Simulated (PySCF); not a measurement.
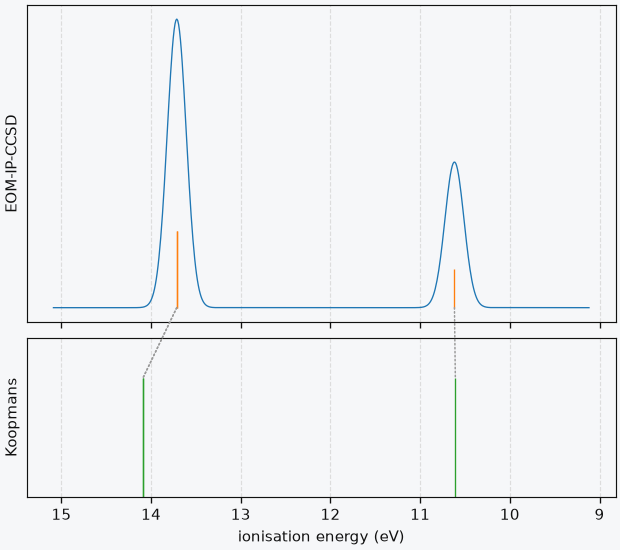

Valence photoelectron lines of PH₃, SMILES P: vertical EOM-IP-CCSD/aug-cc-pVTZ (frozen core, PySCF 2.14.0, at a PBE0-D3(BJ)/def2-SVP geometry (no frequency check); 3 lines, one for each of the 3 highest orbitals, so a line of a deeper orbital can be missing among them) above, Hartree-Fock orbital energies with the sign turned below, non-relativistic; dotted lines join each line to its leading orbital. Stick heights are one-hole weights (summed over degenerate lines), not cross-sections; Gaussian width 0.25 eV.

What is the first vertical ionisation energy, and how far is Koopmans' value off?

Answer. 10.62 eV from the HOMO; Koopmans gives 10.61 eV, 0.01 eV too low.

List the lines.

Answer.
| hole | EOM-IP-CCSD (eV) | Koopmans (eV) | one-hole weight |
| --- | --- | --- | --- |
| HOMO | 10.62 | 10.61 | 0.96 |
| HOMO-1 | 13.71 | 14.09 | 0.95 |
| HOMO-2 | 13.71 | 14.09 | 0.95 |

The PySCF run behind this (4 atoms in its input) took 1.9 min (wall time) on one thread of Arm Neoverse V2, with a peak memory of 1.6 GiB. The host was shared with other jobs, which can slow a run.
